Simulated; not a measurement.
## Ligand exchange: C2ClF5 + InHCl2 → C2HF5 + InCl3

Species: C2ClF5 `FC(F)(F)C(F)(F)Cl`, singlet; InHCl2 `[Cl][InH][Cl]`, singlet; C2HF5 (pentafluoroethane) `FC(F)C(F)(F)F`, singlet; InCl3 `[Cl][In]([Cl])[Cl]`, singlet. The partners trade Cl for H: C–Cl and In–H bonds give way to C–H and In–Cl.

Shapes, held fixed at every level: PBE0-D4/def2-TZVP. Programs: an electronic-structure code. The zero-point and thermal change to 298 K, harmonic and unscaled (PBE0-D4/def2-TZVP), is +14.4 kJ/mol.

```json
{"level": "HF/def2-TZVPP", "kind": "Hartree–Fock", "ΔH(298 K) (kJ/mol)": "-181.6", "core time (sum over the molecules)": "–"}
{"level": "B3LYP-D4/def2-TZVPP", "kind": "global hybrid", "ΔH(298 K) (kJ/mol)": "-151.3", "core time (sum over the molecules)": "47 s"}
{"level": "PBE0-D4/def2-TZVPP", "kind": "global hybrid", "ΔH(298 K) (kJ/mol)": "-146.9", "core time (sum over the molecules)": "32 s"}
{"level": "r2SCAN0-D4/def2-TZVPP", "kind": "global hybrid", "ΔH(298 K) (kJ/mol)": "-149.9", "core time (sum over the molecules)": "46 s"}
{"level": "wB97M-V/def2-TZVPP", "kind": "range-separated hybrid", "ΔH(298 K) (kJ/mol)": "-145.1", "core time (sum over the molecules)": "96 s"}
{"level": "B2PLYP/def2-TZVPP", "kind": "double hybrid", "ΔH(298 K) (kJ/mol)": "-156.6", "core time (sum over the molecules)": "52 s"}
{"level": "MP2/def2-TZVPP", "kind": "perturbation theory", "ΔH(298 K) (kJ/mol)": "-156.7", "core time (sum over the molecules)": "–"}
```

MP2/def2-TZVPP gives ΔH(298 K) = -156.7 kJ/mol; the levels span -181.6 to -145.1. The median of the levels is -151.3. No measured value is set beside it here. For atoms past krypton def2 sets carry core potentials with scalar relativity. Correlated rows may include outer-core shells of In, which these sets cover unevenly. Core time is wall time times threads, on shared x86 and Arm servers, and rough.

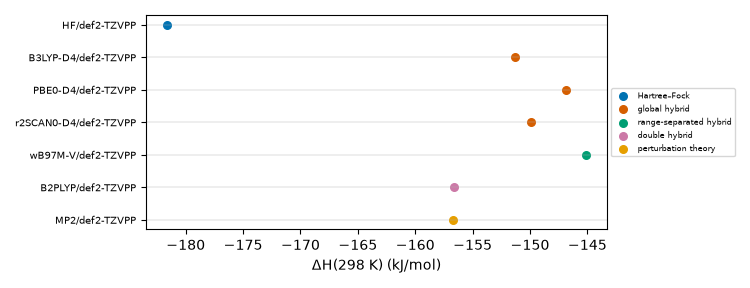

The values of the table, level by level.

Run times: 28 timed runs behind this (inputs of 4 to 8 atoms) took 1.6 s to 4.1 min of wall time each (median 6.8 s), on 2 to 4 threads of AMD EPYC 7R13 or Arm Neoverse V1 (where recorded), plus one NVIDIA H100 GPU for one of the runs. Of these: PBE0-D4/def2-TZVPP single point (4 runs), 1.6 to 7.5 s each on 2 to 4 threads; PBE0-D4/def2-TZVP vibrational analysis (4 runs), 38 s to 2 min each on 2 to 4 threads, plus one NVIDIA H100 GPU for one of the runs. Each time covers all that its run computed. Some hosts and some GPUs were shared with other jobs. The program was a development build.
